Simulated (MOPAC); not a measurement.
# C2H4CuF (Cu(C2H4)F), step by step, part 2 of 2

MOPAC 23.2.5. Earlier steps stand in the parts before.

**5. Base: a transition-state search at PM6-D3H4 (run 4)**

mol.mop reads:

```
PM6-D3H4 TS CYCLES=150 GNORM=0.1 AUX(PRECISION=6) T=10M THREADS=1
C2H4CuF charge 0

Cu 0.655894 1 0.878249 1 -1.461838 1
C -0.677891 1 0.355289 1 0.807236 1
C 0.003321 1 -0.441833 1 -0.016705 1
H -0.491398 1 0.359864 1 1.884230 1
H -1.504818 1 0.993868 1 0.489835 1
H -0.559272 1 -0.876997 1 -1.284987 1
H 0.747492 1 -1.145713 1 0.335903 1
F -0.373252 1 -0.443478 1 -2.356899 1
```

On the command line:

```console
$ mopac mol.mop
```

mol.out:

```text
MOPAC v23.2.5
PM6-D3H4 CALCULATION RESULTS
[...]
 *  GNORM      - EXIT WHEN GRADIENT NORM DROPS BELOW 0.100
[...]
           Empirical Formula: C2 H4 Cu F  =     8 atoms
      MOLECULAR POINT GROUP   :   C1
[...]
 CYCLE:     1 TIME:   0.066 TIME LEFT: 10.00M  GRAD.:    15.841 HEAT:  48.52890
[...]
 CYCLE:    11 TIME:   0.000 TIME LEFT: 10.00M  GRAD.:     0.055 HEAT:  48.30056
[...]
     SCF FIELD WAS ACHIEVED
[...]
          FINAL HEAT OF FORMATION =         48.30056 KCAL/MOL =     202.08955 KJ/MOL
          COSMO AREA              =         97.98 SQUARE ANGSTROMS
          COSMO VOLUME            =         80.90 CUBIC ANGSTROMS
          GRADIENT NORM           =          0.05467          =       0.01933 PER ATOM
          IONIZATION POTENTIAL    =          9.026242 EV
          HOMO LUMO ENERGIES (EV) =         -9.026  0.597
          NO. OF FILLED LEVELS    =         15
          MOLECULAR WEIGHT        =        110.5980         POINT GROUP:  C1
[...]
                             CARTESIAN COORDINATES
   1   Cu        0.597873838     0.894280520    -1.352518777
   2    C       -0.590843882     0.417275723     0.682358638
   3    C       -0.007037452    -0.552822814    -0.041069765
   4    H       -0.331865266     0.594175661     1.732538727
   5    H       -1.469686965     0.979468616     0.346142074
   6    H       -0.532228898    -0.972023092    -1.349056837
   7    H        0.726168142    -1.240872154     0.360587216
   8    F       -0.374270646    -0.440681581    -2.361058477
           Empirical Formula: C2 H4 Cu F  =     8 atoms
      MOLECULAR POINT GROUP   :   C1
[...]
              NET ATOMIC CHARGES AND DIPOLE CONTRIBUTIONS
  ATOM NO.   TYPE          CHARGE      No. of ELECS.   s-Pop       p-Pop       d-Pop
    1         Cu           0.541641       10.4584     0.51220     0.00054     9.94562
    2          C          -0.267811        4.2678     1.12909     3.13872
    3          C          -0.424334        4.4243     1.19667     3.22766
    4          H           0.124262        0.8757     0.87574
    5          H           0.138776        0.8612     0.86122
    6          H           0.379964        0.6200     0.62004
    7          H           0.128167        0.8718     0.87183
    8          F          -0.620666        7.6207     1.97987     5.64080
 DIPOLE           X         Y         Z       TOTAL
 POINT-CHG.     1.744     2.700     1.751     3.660
 HYBRID         0.336     0.355     0.511     0.707
 SUM            2.080     3.055     2.262     4.333
[...]
 * JOB ENDED NORMALLY *
[...]
```

Run time: 0.14 s. Hardware: 1 thread of Arm Neoverse N1, shared host.

Steps, from the record of the run:

```tsv
step	energy from the first frame kept (eV)	largest force (eV/Å)
0	0.0000	0.4741
1	0.0065	0.0782
2	-0.0028	0.1414
3	-0.0079	0.2740
4	-0.0095	0.0585
5	-0.0098	0.0313
6	-0.0096	0.0583
7	-0.0099	0.0143
8	-0.0099	0.0044
9	-0.0099	0.0062
10	-0.0099	0.0014
```

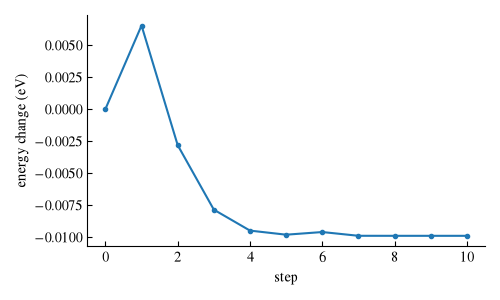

Energy along the run.

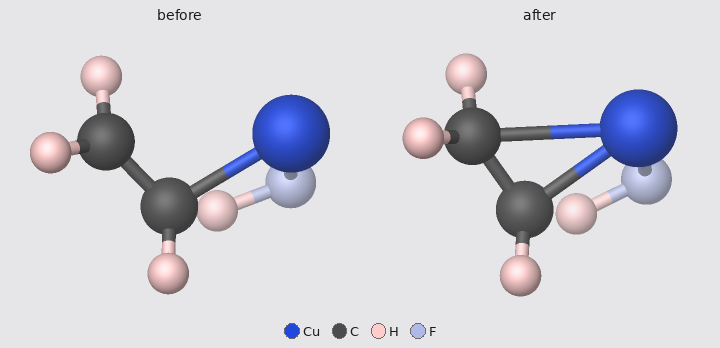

Before and after, at one scale.

After the run. Bond lengths: Cu1–C3 2.044 Å, C2–C3 1.344 Å, Cu1–F8 1.935 Å, C2–H4 1.096 Å, C2–H5 1.096 Å, C3–H7 1.083 Å. Angles: Cu1–C3–C2 87.9°, C3–Cu1–F8 72.4°, Cu1–C3–H7 119.2°, C2–C3–H7 123.6°, C3–C2–H4 122.0°, C3–C2–H5 123.6°, H4–C2–H5 113.6°. A long bond or contact: C3–H6 1.471 Å.

**6. Base: vibrational wavenumbers at PM6-D3H4 (run 5)**

input.mop reads:

```
PM6-D3H4 THERMO FORCE SINGLET AUX(PRECISION=9) THREADS=1
C2H4CuF

Cu     0.597874 +1     0.894281 +1    -1.352519 +1
C     -0.590844 +1     0.417276 +1     0.682359 +1
C     -0.007037 +1    -0.552823 +1    -0.041070 +1
H     -0.331865 +1     0.594176 +1     1.732539 +1
H     -1.469687 +1     0.979469 +1     0.346142 +1
H     -0.532229 +1    -0.972023 +1    -1.349057 +1
H      0.726168 +1    -1.240872 +1     0.360587 +1
F     -0.374271 +1    -0.440682 +1    -2.361058 +1
```

On the command line:

```console
$ mopac input.mop
```

input.out:

```text
MOPAC v23.2.5
PM6-D3H4 CALCULATION RESULTS
[...]
           Empirical Formula: C2 H4 Cu F  =     8 atoms
      MOLECULAR POINT GROUP   :   C1
[...]
 DIPOLE           X         Y         Z       TOTAL
 POINT-CHG.     0.084    -2.460     2.709     3.660
 HYBRID         0.196    -0.332     0.593     0.707
 SUM            0.280    -2.792     3.301     4.333
          GRADIENT NORM =   0.07365
[...]
         ENERGY IS NOT MEANINGFULL. ZERO POINT ENERGY PRINTED
[...]
 FREQUENCY          -937.31         C 3 -- H 6         -50.7% (-83.1%)     99.2%
[...]
 FREQUENCY           100.13         Cu1 -- C 2         +25.7% (420.7%)     94.8%
[...]
 FREQUENCY          1909.88         C 3 -- H 6         +33.4% ( 95.0%)     13.6%
[...]
 FREQUENCY          2674.19         C 2 -- H 4         +48.7% ( 72.9%)     98.3%
[...]
 FREQUENCY          2752.64         C 3 -- H 7         +94.5% ( 98.7%)     99.7%
[...]
 FREQUENCY          2792.75         C 2 -- H 5         +50.4% ( 69.5%)     97.1%
[...]
   TEMP. (K)   PARTITION FUNCTION   H.O.F.    ENTHALPY  HEAT CAPACITY ENTROPY
                                   KCAL/MOL   CAL/MOLE    CAL/K/MOL  CAL/K/MOL
 298.00  VIB.     0.7966D+01                  1581.8739    11.1737     9.4322
         ROT.     0.8554D+05                   888.2803     2.9808    25.5490
         INT.     0.6815D+06                  2470.1542    14.1545    34.9813
         TRA.     0.1124D+28                  1480.4672     4.9680    40.0160
         TOT.                       48.301    3950.6214    19.1225    74.9973
 200.00  VIB.     0.3370D+01                   680.7263     7.2132     5.8178
         ROT.     0.4703D+05                   596.1613     2.9808    24.3604
[...]
           FORCE CONSTANT IN CARTESIAN COORDINATES (Millidynes/A)
    ATOM   CHEMICAL       X               Y               Z
   NUMBER   SYMBOL  FORCE CONSTANT  FORCE CONSTANT  FORCE CONSTANT
      1      Cu        1.316504        1.399712        1.048887
      2       C        5.808510        9.571807        5.286197
      3       C        5.201885        9.670825        3.407868
      4       H        2.067588        0.845756        2.398781
      5       H        0.653309        2.042024        2.680168
      6       H        0.635852        1.233107        0.331534
      7       H        0.598932        2.592800        2.098735
      8       F        1.799515        0.633519        1.381352
[...]
 * JOB ENDED NORMALLY *
[...]
```

Run time: 0.22 s. Hardware: 1 thread of Arm Neoverse N1, shared host.

**7. Base: the intrinsic reaction coordinate at PM6-D3H4 (path step 0.1 angstrom) (run 6)**

calc.mop reads:

```
X-PRIORITY=0.1 SINGLET IRC=1* CYCLES=60 PM6-D3H4 AUX(PRECISION=9) THREADS=1
C2H4CuF

Cu     0.597874 +1     0.894281 +1    -1.352519 +1
C     -0.590844 +1     0.417276 +1     0.682359 +1
C     -0.007037 +1    -0.552823 +1    -0.041070 +1
H     -0.331865 +1     0.594176 +1     1.732539 +1
H     -1.469687 +1     0.979469 +1     0.346142 +1
H     -0.532229 +1    -0.972023 +1    -1.349057 +1
H      0.726168 +1    -1.240872 +1     0.360587 +1
F     -0.374271 +1    -0.440682 +1    -2.361058 +1
```

On the command line:

```console
$ mopac calc.mop
```

calc.out:

```text
MOPAC v23.2.5
PM6-D3H4 CALCULATION RESULTS
[...]
          CARTESIAN COORDINATES
    NO.       ATOM           X           Y           Z
     1        Cu          0.5979      0.8943     -1.3525
     2         C         -0.5908      0.4173      0.6824
     3         C         -0.0070     -0.5528     -0.0411
     4         H         -0.3319      0.5942      1.7325
     5         H         -1.4697      0.9795      0.3461
     6         H         -0.5322     -0.9720     -1.3491
     7         H          0.7262     -1.2409      0.3606
     8         F         -0.3743     -0.4407     -2.3611
           Empirical Formula: C2 H4 Cu F  =     8 atoms
      MOLECULAR POINT GROUP   :   C1
[...]
 DIPOLE           X         Y         Z       TOTAL
 POINT-CHG.     0.084    -2.460     2.709     3.660
 HYBRID         0.196    -0.332     0.593     0.707
 SUM            0.279    -2.792     3.301     4.332
          GRADIENT NORM =   0.07285
[...]
     POINT   POTENTIAL  +  ENERGY LOST   =   TOTAL      ERROR    REF%   MOVEMENT
       1      48.30056      0.00000         48.30056   0.00000     1   %  0.0000
[...]
     POINT   POTENTIAL  +  ENERGY LOST   =   TOTAL      ERROR    REF%   MOVEMENT
       1      48.30053      0.00000         48.30053   0.00000     1   %  0.0000
[...]
 * JOB ENDED NORMALLY *
[...]
```

It took 4.8 s on 1 thread of Arm Neoverse N1, shared host.

Steps, from the record of the run:

```tsv
step	energy from the first frame kept (eV)
0	0.0000
5	0.0523
10	0.0967
15	0.1356
20	0.1713
25	0.2090
30	0.2562
35	0.3312
40	0.4515
45	0.6258
50	0.8526
55	1.1587
60	1.3161
65	1.2089
70	1.0461
75	0.8643
80	0.6832
85	0.5171
90	0.3759
95	0.2641
100	0.1806
105	0.1216
110	0.0893
115	0.0723
118	0.0650
```

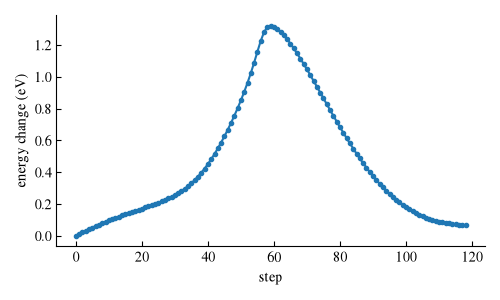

Energy along the run.

**8. Outcome**

What follows sums up all 2 parts.

| quantity | value |
| --- | --- |
| run 1, PM6-D3H4: dipole moment | 6.33 D |
| run 1, PM6-D3H4: HOMO energy | -9.04 eV |
| run 1, PM6-D3H4: LUMO energy | -0.44 eV |
| run 1, PM6-D3H4: HOMO–LUMO gap | 8.61 eV |
| run 1, PM6-D3H4: heat of formation | 11.3 kcal/mol |
| base, run 2: dipole moment | 2.26 D |
| base, run 2: HOMO energy | -8.34 eV |
| base, run 2: LUMO energy | 2.02 eV |
| base, run 2: HOMO–LUMO gap | 10.36 eV |
| base, run 2: heat of formation | 19.0 kcal/mol |
| run 3, PM6-D3H4: dipole moment | 4.00 D |
| run 3, PM6-D3H4: HOMO energy | -9.05 eV |
| run 3, PM6-D3H4: LUMO energy | 0.45 eV |
| run 3, PM6-D3H4: HOMO–LUMO gap | 9.50 eV |
| run 3, PM6-D3H4: heat of formation | 48.5 kcal/mol |
| base, run 4: dipole moment | 4.33 D |
| base, run 4: HOMO energy | -9.03 eV |
| base, run 4: LUMO energy | 0.60 eV |
| base, run 4: HOMO–LUMO gap | 9.62 eV |
| base, run 4: heat of formation | 48.3 kcal/mol |
| base, run 5: heat of formation | 48.3 kcal/mol |
| base, run 5: lowest harmonic wavenumber | 937i cm⁻¹ (imaginary) |
| base, run 5: highest harmonic wavenumber | 2793 cm⁻¹ |
| base, run 6: heat of formation | 48.3 kcal/mol |

In words: The optimisation (run 1, PM6-D3H4) took 17 steps and changed the energy by -0.101 eV. The optimisation (base, run 2) took 80 steps and changed the energy by -8.202 eV. Bonds broke or formed on the way. 1 mode is imaginary (lowest 937i cm⁻¹): a first-order saddle point.
